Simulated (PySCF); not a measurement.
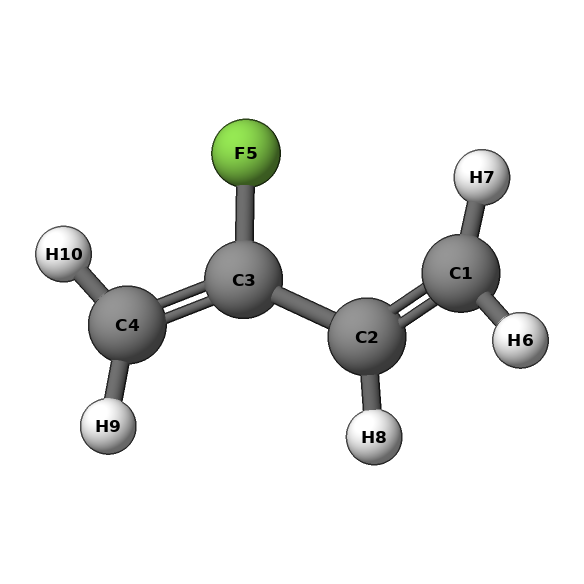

The questions are on isotropic NMR shieldings of the C atoms. Geometry: a frame of a GFN2-xTB molecular-dynamics simulation, not a minimum. Properties computed with GIAO PBE0/pcSseg-1 NMR shielding, non-relativistic, gas phase (PySCF 2.14.0).

Give the isotropic NMR shieldings of the C atoms atom by atom.

```json
{"atom": "C1", "σ (ppm)": "67.5"}
{"atom": "C2", "σ (ppm)": "48.7"}
{"atom": "C3", "σ (ppm)": "9.4"}
{"atom": "C4", "σ (ppm)": "84.1"}
```

The PBE0/pcSseg-1 NMR shielding run behind this (10 atoms in its input) took 15 s of wall time on one thread (processor not recorded).
